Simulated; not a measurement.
# B on Au(100): change of the work function

How does B on the top site change the work function of Au(100) as the layer fills?

Main program and level: unnamed code; plane-wave DFT, PBE, built-in PAW, in the first sound run; inputs show where later runs differ.

## Step 1: Set-up

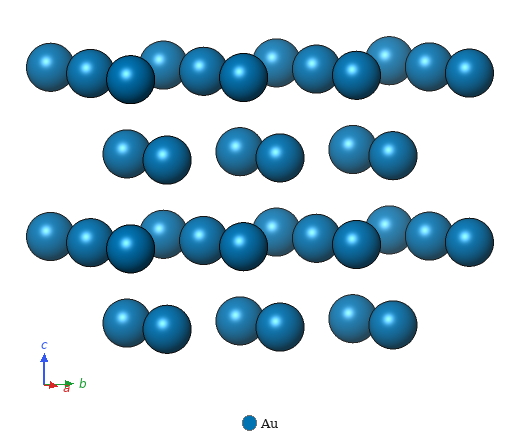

The starting structure, seen from the side, with the c axis up (gold blue). 2×3×1 cells are drawn. Some periodic images of atoms are drawn too.

The cell holds 4 atoms: 4 Au. Its edges and angles: a = 2.885 Å, b = 2.885 Å, c = 24.120 Å, α = 90.0°, β = 90.0°, γ = 90.0°. Vacuum lies along c.

## Step 2: The clean slab

The bare slab comes first, as the zero from which every change is counted. The two lowest layers are held at bulk places and the upper ones relax. The dipole correction removes the false field that a one-sided slab makes across the periodic vacuum, so each face gets a flat vacuum level of its own.

Contents of input.yaml:

```yaml
crystal:
  lattice:
    - [2.8849956672, 0.0, 0.0]
    - [0.0, 2.8849956672, 0.0]
    - [0.0, 0.0, 24.12]
  atoms:
    - { symbol: Au, position: [0.5, 0.5, 0.3731343284] }
    - { symbol: Au, position: [0.0, 0.0, 0.4577114428] }
    - { symbol: Au, position: [0.5, 0.5, 0.5422885572] }
    - { symbol: Au, position: [0.0, 0.0, 0.6268656716] }
kpoints:
  mp_grid: { grid: [10, 10, 1] }
hamiltonian:
  xc: pbe
scf:
  occupations: { method: fermi_dirac, width: 0.1 }
  convergence: { dr2_threshold: 1.0e-08 }
efield:
  axis: 3
  dipole_correction: true
  ramp_position: 0.97
  ramp_width: 0.06
relax:
  f_tol: 0.02
  max_steps: 60
  constraints: [{ sites: [0, 1] }]
output:
  write_potential: true
  write_density: true
  volumetric_format: npy
```

Started as:

```console
dft run input.yaml --threads 4 --pin off --max-ram 12288MiB --backend cpu --events-out ev --progress --plain --runs-dir out
```

Numbers of over 12 decimals in the logs are rounded to 6 here.

The program printed:

```text
Engine: dft, aarch64-unknown-linux-gnu
Pseudopotentials: kind: paw
Pseudopotential: Au, paw, valence charge 19, recommended cutoff 420 eV (normal), Au.paw
Functional definition: PBE
  parameter kappa = 0.804
  parameter beta = 0.066725
  exchange = pbe_x(kappa = kappa, mu = beta*pi^2/3)
  correlation = pbe_c(beta = beta)
Crystal: 4 atoms, lattice volume = 200.756 Å³
Basis set: ecut = 420 eV, 3901 PW (Γ), exchange–correlation on 40×40×324 points (8 copies of the dense FFT grid, shifted against one another)
Bands: 46, of which v1, the nominal top of the filled ones, is band 38 counted from 1 (37 counted from 0)
Symmetry: 8 space group operations
k-points: 21 of 100
Non-local potential: Au, projectors of the file, l = 0: 3, l = 1: 2, l = 2: 2, l = 3: 1
PAW form: soft (Blöchl's): semilocal exchange-correlation on the pseudo side does not see the compensation charge
PAW one-centre angular grid: Au, 590 points (default); XC on 64 Gauss nodes
Initial density: superposition of atomic densities (neutral atoms: chi_scale 0, normalization atom), corrected by the library's trained network
Initial wavefunctions: pseudopotential atomic-orbital guess
Functional: x = pbe(κ = 0.804, μ = 0.219515), c = pbe(β = 0.066725)
SCF iter   1: F=—  HF=-52596.391833 eV  |F-HF|=—  |Δ(HF+E_count)|=         —  Δρ=3.01e-3  dr2=2.11e-1  ethr=1.77e-3  p=0.000 e·Å  D=2.95e-13 V/Å  ΔV_dip=-0.00 eV  dr2_dipole=3.71e-8  V_vac-E_F(+/−)=4.70/4.70 eV  ⟨swp⟩=8.4  Hψ=4287  notcnv=0  defer=5
efield: sawtooth ramp at fractional position 0.9700 (set: `efield.ramp_position`, or a place that a band, a saddle search or an elastic batch's reference lends), width 0.0600; the density the first Hamiltonian is built on has a dipole p = 0.000 e·Å; the dipole correction subtracts the counter field D = 2.95e-13 V/Å, which shifts the + side's vacuum level by -0.00 eV against the − side's; the planar-averaged density in the ramp window peaks in size at 5.1e-6 e/Å³
preconditioner: auto → LDOS  [metal: Δε(μ)=0.207 eV  Ē_g=8.805 eV  σ=0.100 eV  W_gap=0.47  n_scr=44 (ndim 8)  ℏωp=17.4 eV  f_vac=0.605  D(μ)=1.37/eV (n_scr^D=8)  β→1.0]
SCF iter   2: F=—  HF=-52596.386546 eV  |F-HF|=—  |Δ(HF+E_count)|=   5.29e-3  Δρ=2.09e-3  dr2=3.57e-2  ethr=2.78e-4  p=-0.000 e·Å  D=-1.45e-5 V/Å  ΔV_dip=0.00 eV  dr2_dipole=5.88e-8  V_vac-E_F(+/−)=5.09/5.09 eV  ⟨swp⟩=2.2  Hψ=1577  notcnv=0  defer=32
SCF iter   3: F=—  HF=-52596.382408 eV  |F-HF|=—  |Δ(HF+E_count)|=   4.14e-3  Δρ=5.81e-4  dr2=1.22e-3  ethr=4.69e-5  p=-0.000 e·Å  D=-6.77e-6 V/Å  ΔV_dip=0.00 eV  dr2_dipole=5.94e-9  V_vac-E_F(+/−)=5.01/5.01 eV  ⟨swp⟩=2.0  Hψ=1391  notcnv=0  defer=32
SCF iter   4: F=—  HF=-52596.382339 eV  |F-HF|=—  |Δ(HF+E_count)|=   6.92e-5  Δρ=1.90e-4  dr2=1.25e-4  ethr=1.61e-6  p=-0.000 e·Å  D=-3.69e-6 V/Å  ΔV_dip=0.00 eV  dr2_dipole=1.11e-9  V_vac-E_F(+/−)=5.03/5.03 eV  ⟨swp⟩=3.0  Hψ=1942  notcnv=0  defer=32
SCF iter   5: F=—  HF=-52596.382329 eV  |F-HF|=—  |Δ(HF+E_count)|=   9.88e-6  Δρ=4.07e-5  dr2=4.53e-6  ethr=1.65e-7  p=-0.000 e·Å  D=-1.01e-6 V/Å  ΔV_dip=0.00 eV  dr2_dipole=3.23e-10  V_vac-E_F(+/−)=5.03/5.03 eV  ⟨swp⟩=2.1  Hψ=1444  notcnv=0  defer=32
SCF iter   6: F=—  HF=-52596.382319 eV  |F-HF|=—  |Δ(HF+E_count)|=   1.03e-5  Δρ=1.72e-5  dr2=8.50e-7  ethr=5.96e-9  p=-0.000 e·Å  D=-2.74e-7 V/Å  ΔV_dip=0.00 eV  dr2_dipole=7.27e-11  V_vac-E_F(+/−)=5.04/5.04 eV  ⟨swp⟩=3.2  Hψ=1970  notcnv=0  defer=30
SCF iter   7: F=—  HF=-52596.382319 eV  |F-HF|=—  |Δ(HF+E_count)|=   1.41e-7  Δρ=4.93e-6  dr2=3.68e-8  ethr=1.12e-9  p=-0.000 e·Å  D=-7.11e-9 V/Å  ΔV_dip=0.00 eV  dr2_dipole=9.13e-12  V_vac-E_F(+/−)=5.04/5.04 eV  ⟨swp⟩=2.0  Hψ=1396  notcnv=0  defer=30
SCF iter   8: F=-52596.382319 eV  HF=-52596.382319 eV  |F-HF|=1.82e-8  |Δ(HF+E_count)|=   6.31e-8  Δρ=1.29e-6  dr2=4.11e-9  ethr=1.32e-11  p=0.000 e·Å  D=6.15e-8 V/Å  ΔV_dip=-0.00 eV  dr2_dipole=1.74e-13  V_vac-E_F(+/−)=5.04/5.04 eV  ⟨swp⟩=10.1  Hψ=6765  notcnv=0
SCF 1 converged in 8 iterations: F = -52596.382319 eV  dr2 = 4.11e-9
  greatest PAW one-centre occupation: 1.000 electrons in one spin orbital (limit 2), on the Au atom at site 2 (counted from 0), in its partial waves of l = 0
relax step   1: F+E_penalty+E_count = -52596.38231929 eV  Δ(F+E_penalty+E_count) = +0.000e0 eV  max|allowed force component| = 3.398e-1 eV/Å  Δτ_max = 0.0000 Å  (8 SCF iters, accepted)
Initial density: handed on by an earlier stage of this run
Initial wavefunctions: those handed on with the density
iter 1 solved again at ethr=8.47e-5 eV; its pass at ethr=3.10e-3 eV (dr2=6.44e-2 eV) is discarded
SCF iter   1: F=—  HF=-52596.435965 eV  |F-HF|=—  |Δ(HF+E_count)|=         —  Δρ=5.45e-3  dr2=6.17e-2  ethr=8.47e-5  p=0.000 e·Å  D=2.48e-6 V/Å  ΔV_dip=-0.00 eV  dr2_dipole=3.62e-4  V_vac-E_F(+/−)=5.06/5.06 eV  ⟨swp⟩=1.9  Hψ=4163  notcnv=0  defer=29
efield: sawtooth ramp at fractional position 0.9700 (set: `efield.ramp_position`, or a place that a band, a saddle search or an elastic batch's reference lends), width 0.0600; the density the first Hamiltonian is built on has a dipole p = 0.000 e·Å; the dipole correction subtracts the counter field D = 2.48e-6 V/Å, which shifts the + side's vacuum level by -0.00 eV against the − side's; the planar-averaged density in the ramp window peaks in size at 7.0e-6 e/Å³
preconditioner: auto → LDOS  [metal: Δε(μ)=0.121 eV  Ē_g=8.793 eV  σ=0.100 eV  W_gap=0.29  n_scr=44 (ndim 8)  ℏωp=17.4 eV  f_vac=0.598  D(μ)=1.50/eV (n_scr^D=8)  β→1.0]
SCF iter   2: F=—  HF=-52596.437868 eV  |F-HF|=—  |Δ(HF+E_count)|=   1.90e-3  Δρ=3.97e-3  dr2=8.39e-2  ethr=8.12e-5  p=0.005 e·Å  D=4.64e-3 V/Å  ΔV_dip=-0.11 eV  dr2_dipole=1.00e-2  V_vac-E_F(+/−)=4.93/5.04 eV  ⟨swp⟩=2.1  Hψ=1696  notcnv=0  defer=29
SCF iter   3: F=—  HF=-52596.420283 eV  |F-HF|=—  |Δ(HF+E_count)|=   1.76e-2  Δρ=7.29e-4  dr2=2.04e-3  ethr=8.12e-5  p=-0.001 e·Å  D=-8.39e-4 V/Å  ΔV_dip=0.02 eV  dr2_dipole=3.80e-4  V_vac-E_F(+/−)=5.07/5.05 eV  ⟨swp⟩=2.0  Hψ=1587  notcnv=0  defer=29
SCF iter   4: F=—  HF=-52596.420175 eV  |F-HF|=—  |Δ(HF+E_count)|=   1.08e-4  Δρ=3.54e-4  dr2=5.55e-4  ethr=2.68e-6  p=-0.001 e·Å  D=-9.16e-4 V/Å  ΔV_dip=0.02 eV  dr2_dipole=7.86e-5  V_vac-E_F(+/−)=5.07/5.05 eV  ⟨swp⟩=2.4  Hψ=1633  notcnv=0  defer=29
SCF iter   5: F=—  HF=-52596.420064 eV  |F-HF|=—  |Δ(HF+E_count)|=   1.11e-4  Δρ=5.56e-5  dr2=1.68e-5  ethr=7.30e-7  p=-0.002 e·Å  D=-1.71e-3 V/Å  ΔV_dip=0.04 eV  dr2_dipole=2.58e-6  V_vac-E_F(+/−)=5.09/5.05 eV  ⟨swp⟩=2.0  Hψ=1445  notcnv=0  defer=29
SCF iter   6: F=—  HF=-52596.420032 eV  |F-HF|=—  |Δ(HF+E_count)|=   3.12e-5  Δρ=2.10e-5  dr2=1.29e-6  ethr=2.22e-8  p=-0.002 e·Å  D=-1.76e-3 V/Å  ΔV_dip=0.04 eV  dr2_dipole=3.39e-7  V_vac-E_F(+/−)=5.09/5.05 eV  ⟨swp⟩=3.1  Hψ=1714  notcnv=0  defer=29
SCF iter   7: F=—  HF=-52596.420033 eV  |F-HF|=—  |Δ(HF+E_count)|=   1.18e-6  Δρ=4.88e-6  dr2=3.69e-8  ethr=1.70e-9  p=-0.002 e·Å  D=-1.81e-3 V/Å  ΔV_dip=0.04 eV  dr2_dipole=2.46e-9  V_vac-E_F(+/−)=5.09/5.05 eV  ⟨swp⟩=2.0  Hψ=1400  notcnv=0  defer=32
SCF iter   8: F=-52596.420034 eV  HF=-52596.420034 eV  |F-HF|=9.87e-9  |Δ(HF+E_count)|=   8.70e-8  Δρ=1.41e-6  dr2=3.66e-9  ethr=1.32e-11  p=-0.002 e·Å  D=-1.82e-3 V/Å  ΔV_dip=0.04 eV  dr2_dipole=6.98e-11  V_vac-E_F(+/−)=5.09/5.05 eV  ⟨swp⟩=10.4  Hψ=6848  notcnv=0
SCF 2 converged in 8 iterations: F = -52596.420034 eV  dr2 = 3.66e-9
relax step   2: F+E_penalty+E_count = -52596.42003359 eV  Δ(F+E_penalty+E_count) = -3.771e-2 eV  max|allowed force component| = 3.102e-2 eV/Å  Δτ_max = 0.1954 Å  (8 SCF iters, accepted)
SCF iter   1: F=—  HF=-52596.420140 eV  |F-HF|=—  |Δ(HF+E_count)|=         —  Δρ=1.43e-4  dr2=6.86e-5  ethr=5.75e-7  p=-0.002 e·Å  D=-1.82e-3 V/Å  ΔV_dip=0.04 eV  dr2_dipole=9.22e-6  V_vac-E_F(+/−)=5.09/5.05 eV  ⟨swp⟩=3.0  Hψ=2210  notcnv=0  defer=30
efield: sawtooth ramp at fractional position 0.9700 (set: `efield.ramp_position`, or a place that a band, a saddle search or an elastic batch's reference lends), width 0.0600; the density the first Hamiltonian is built on has a dipole p = -0.002 e·Å; the dipole correction subtracts the counter field D = -1.82e-3 V/Å, which shifts the + side's vacuum level by +0.04 eV against the − side's; the planar-averaged density in the ramp window peaks in size at 6.2e-6 e/Å³
preconditioner: auto → LDOS  [metal: Δε(μ)=0.120 eV  Ē_g=8.793 eV  σ=0.100 eV  W_gap=0.29  n_scr=44 (ndim 8)  ℏωp=17.4 eV  f_vac=0.598  D(μ)=1.50/eV (n_scr^D=8)  β→1.0]
SCF iter   2: F=—  HF=-52596.420123 eV  |F-HF|=—  |Δ(HF+E_count)|=   1.72e-5  Δρ=9.97e-5  dr2=4.65e-5  ethr=9.03e-8  p=-0.002 e·Å  D=-1.98e-3 V/Å  ΔV_dip=0.05 eV  dr2_dipole=4.55e-6  V_vac-E_F(+/−)=5.09/5.05 eV  ⟨swp⟩=2.1  Hψ=1776  notcnv=0  defer=30
SCF iter   3: F=—  HF=-52596.420117 eV  |F-HF|=—  |Δ(HF+E_count)|=   6.23e-6  Δρ=2.15e-5  dr2=9.19e-7  ethr=6.12e-8  p=-0.002 e·Å  D=-1.88e-3 V/Å  ΔV_dip=0.05 eV  dr2_dipole=2.64e-9  V_vac-E_F(+/−)=5.09/5.05 eV  ⟨swp⟩=2.0  Hψ=1396  notcnv=0  defer=30
SCF iter   4: F=—  HF=-52596.420109 eV  |F-HF|=—  |Δ(HF+E_count)|=   7.56e-6  Δρ=5.58e-6  dr2=6.64e-8  ethr=1.21e-9  p=-0.002 e·Å  D=-1.89e-3 V/Å  ΔV_dip=0.05 eV  dr2_dipole=4.02e-10  V_vac-E_F(+/−)=5.09/5.05 eV  ⟨swp⟩=3.0  Hψ=1851  notcnv=0  defer=30
SCF iter   5: F=-52596.420109 eV  HF=-52596.420109 eV  |F-HF|=7.28e-12  |Δ(HF+E_count)|=   1.31e-8  Δρ=1.37e-6  dr2=6.29e-9  ethr=1.32e-11  p=-0.002 e·Å  D=-1.88e-3 V/Å  ΔV_dip=0.05 eV  dr2_dipole=5.85e-10  V_vac-E_F(+/−)=5.09/5.05 eV  ⟨swp⟩=10.0  Hψ=6687  notcnv=0
SCF 3 converged in 5 iterations: F = -52596.420109 eV  dr2 = 6.29e-9
relax step   3: F+E_penalty+E_count = -52596.42010929 eV  Δ(F+E_penalty+E_count) = -7.570e-5 eV  max|allowed force component| = 4.180e-3 eV/Å  Δτ_max = 0.0054 Å  (5 SCF iters, accepted)
NSCF: frozen V_eff on 21 k-points
the band table was solved once a step of the walk had ended and its energy, with any forces and stress, was formed, with the checks that follow a solve (5338 applications of the Hamiltonian). They found nothing against the state; the energy, forces and stress were not computed again (output.eigenvalues in the input reference)
WARN: The output density's exchange-correlation potential varies sharply where the density is thin. Do not read a vacuum level from v_tot or v_xc, or from such a field of the output density. On a cell that repeats whose density bears no net charge and no dipole along the vacuum's axis use v_es (v_loc + v_h of the components); under efield.dipole_correction with no amplitude use v_es + v_field, which holds any externa [...]
SCF converged after 5 iterations
Free energy (F): -52596.420109 eV
Harris-Foulkes:  -52596.420109 eV  (|F-HF|=7.28e-12)
Internal energy: -52596.372692 eV  (E = F + TS)
E sigma→0 (E₀):  -52596.396400 eV
Entropy (-TS):   -0.047418 eV (-11.854 meV/atom)
Fermi energy:    3.627991 eV
Dipole field:    D = -0.001852 V/Å  (p = -0.002054 e·Å, saw-weighted, corrected)
Work function:   Φ+ = 5.0905 eV   Φ− = 5.0459 eV
Levels:          The Fermi level and band energies are counted from a zero that moves with the ramp; work functions are not
--- Per-component energies (eV) ---
  E_band       = -2092.574933
  E_kinetic    = 2416.931505
  E_local      = -116227.909953  (includes V_loc(G=0)·N_el)
  E_nonlocal   = 297.917602
  E_hartree    = 56982.722230
  E_xc         = -909.295827
  E_vxc        = -1097.002378  (∫ρ·V_xc dr)
  E_paw        = -38827.751313  (= ΣΔE_a)
  E_vpaw       = -1447.957865  (= ΣTr[D̂ρ^β])
  E_aug_tail   = 0.005771  (compensation charges beyond the density's cutoff)
  E_efield     = 0.000002  (sawtooth field / dipole correction)
  E_vefield    = 0.010616  (∫n·V_field dr)
  E_ewald      = 43671.007291
  E_smearing   = -0.047418  (= −TS)
  E_closure    = -0.000000  (closes the sum)
  Σ components = -52596.420109   (vs F -52596.420109, Δ=0.00e0)
--- Forces (eV/Å), atoms counted from 1 ---
  atom   1  Au    -0.00000000     0.00000000    -0.33440998
  atom   2  Au     0.00000000     0.00000000     0.33592109
  atom   3  Au    -0.00000000    -0.00000000    -0.00418005
  atom   4  Au     0.00000000     0.00000000     0.00270843
  max |Σ_I F_I| component: 3.95e-5 eV/Å
--- Band table (eV; the first three rows and the last of 21) ---
  k-point 0: bands = [... 34 lower, 1.2703, 1.6682, 1.7591, 1.8259, 1.8259, 3.0709, 4.8215, 8.4417, ... 4 higher]
  k-point 1: bands = [... 34 lower, 1.4471, 1.5201, 1.6488, 1.6665, 1.8696, 3.4763, 5.3920, 8.5893, ... 4 higher]
  k-point 2: bands = [... 34 lower, 1.2997, 1.3405, 1.6430, 1.8266, 2.0000, 4.3013, 6.6246, 8.9317, ... 4 higher]
  k-point 20: bands = [... 34 lower, 2.4603, 2.5465, 5.9560, 5.9560, 8.1511, 8.1511, 8.8238, 8.8336, ... 4 higher]
--- Relaxed structure (3 steps of the walk, 3 accepted, 0 SCFs on fresh bases) ---
  F+E_penalty+E_count = -52596.42010929 eV   max|allowed force component| = 4.180e-3 eV/Å
  atoms:
    - { symbol: Au, position: [0.5, 0.5, 0.373134] }
    - { symbol: Au, position: [0.0, 0.0, 0.457711] }
    - { symbol: Au, position: [0.5, 0.5, 0.546806] }
    - { symbol: Au, position: [1.2975456701632398e-17, 0, 0.634854] }
```

Elapsed: 13 s, on 4 threads of Arm Neoverse V1, shared host; peak memory 0.54 GiB.

Step by step:

```csv
step,energy less that of the first step (eV),largest force component (eV/Å)
1,0.0000,0.3398
2,-0.0377,0.0310
3,-0.0378,0.0042
```

The run keeps the 8 symmetry operations that it works with, so distortions that break them were not tested.

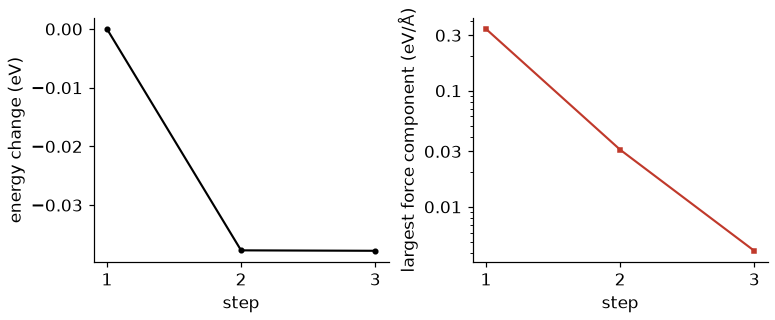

Energy and largest force along the relaxation.

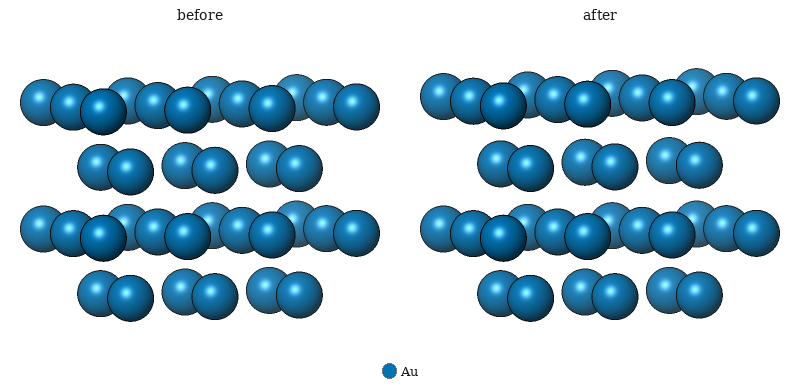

The structure before and after the relaxation, drawn at the same scale.

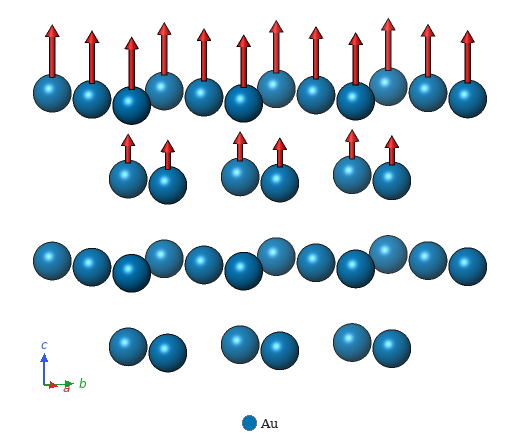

Displacements in the relaxation, exaggerated; the longest in the cell stands for 0.19 Å. 2×3×1 cells are drawn. Some periodic images of atoms are drawn too.

The atoms that moved most (Å):

```csv
atom,dx,dy,dz,length
Au4,0.000,0.000,0.193,0.193
Au3,0.000,0.000,0.109,0.109
```

Final coordinates:

```cif
data_structure
_symmetry_space_group_name_H-M 'P 1'
_symmetry_Int_Tables_number 1
_cell_length_a 2.8850
_cell_length_b 2.8850
_cell_length_c 24.1200
_cell_angle_alpha 90.000
_cell_angle_beta 90.000
_cell_angle_gamma 90.000
_cell_volume 200.76
loop_
_atom_site_label
_atom_site_type_symbol
_atom_site_fract_x
_atom_site_fract_y
_atom_site_fract_z
_atom_site_occupancy
Au1 Au 0.50000 0.50000 0.37313 1
Au2 Au 0.00000 0.00000 0.45771 1
Au3 Au 0.50000 0.50000 0.54681 1
Au4 Au 0.00000 0.00000 0.63485 1
```

This step gave:

```yaml
energy_at_zero_smearing: -52596.3964 eV
work_function_upper_face: 5.091 eV
work_function_lower_face: 5.046 eV
dipole_along_the_normal: -0.002054 e·Å
step_between_the_vacuum_levels: 0.04467 eV
```

Running mean over 2.04 Å of the planar mean; the ramp of the sawtooth is left out. The electron's electrostatic potential energy less the Fermi level by z:

```csv
z (Å),electron's electrostatic potential energy less the Fermi level (eV)
4,5.05
6,5.00
8,-2.01
10,-8.56
12,-7.75
14,-7.86
16,-4.69
18,5.00
20,5.09
```

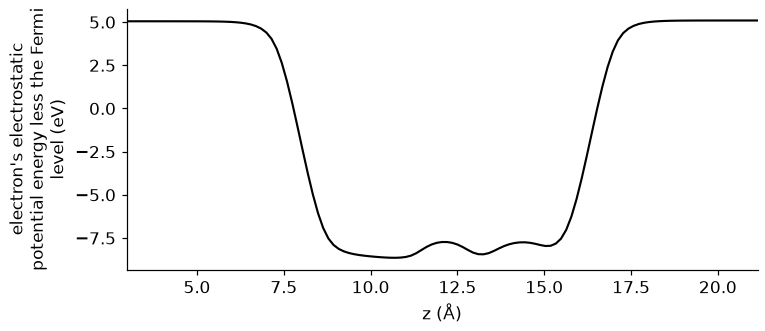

Electron's electrostatic potential energy less the Fermi level, plotted against z.

The relaxation took 3 steps and lowered the energy by 0.038 eV; the largest force on the free atoms ends at 0.0042 eV/Å.

The work function of the upper face is 5.09 eV.

[end of part 1 of 5]

[Logs are printed without paths, hosts, clocks, repeated set-up lines and the standing remarks that a program may print on its own settings, such as how far it seeks lower states.]

[Hosts, paths, dates, database ids (printed as entryN), source tags and the programs' standing remarks are cut or masked in the printed files.]

[Maps of the electrostatic potential energy from the program leave out the sawtooth potential of an applied field or a dipole correction, so their vacuum need not be flat; planar profiles and work functions include it.]
